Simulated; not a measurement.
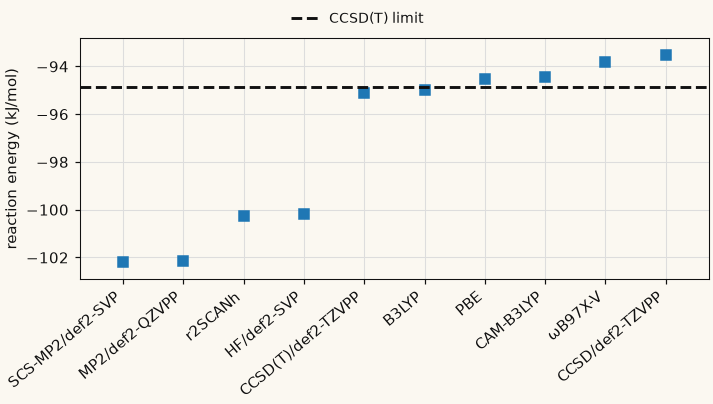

Electronic reaction energy of B₂H₄SO (OBBS) + H₂S (S) → BH₃SO (OBS) + BH₃S (BS) (SMILES in brackets) at several levels (functionals in def2-TZVPP unless a basis is named), isolated molecules at PBE0-D4 triple-zeta geometries, minima by their frequencies, no zero-point or thermal terms. The line is frozen-core CCSD(T) at the basis limit (MP2 extrapolated from triple and quadruple zeta, plus CCSD(T) less MP2 in a smaller set). No dispersion term is added to r2SCANh, B3LYP, PBE and CAM-B3LYP. The distance of SCS-MP2/def2-SVP, MP2/def2-QZVPP, HF/def2-SVP, CCSD(T)/def2-TZVPP and CCSD/def2-TZVPP to the limit includes basis error.

Q: Which level comes closest to the line (CCSD(T) limit), and which misses most?

A: Closest B3LYP (−95.0 kJ/mol), against −94.9 kJ/mol; farthest SCS-MP2/def2-SVP (−102.2 kJ/mol).

Q: What do zero-point energy and temperature add?

A: Zero-point change 6.0 kJ/mol; at 298.15 K and 1 bar the CCSD(T) limit plus thermal terms gives an enthalpy of reaction of −91.6 and a free energy of −91.7 kJ/mol (harmonic PBE0-D4 modes, ideal gas).

Known limits of this run: one conformer of each flexible molecule.
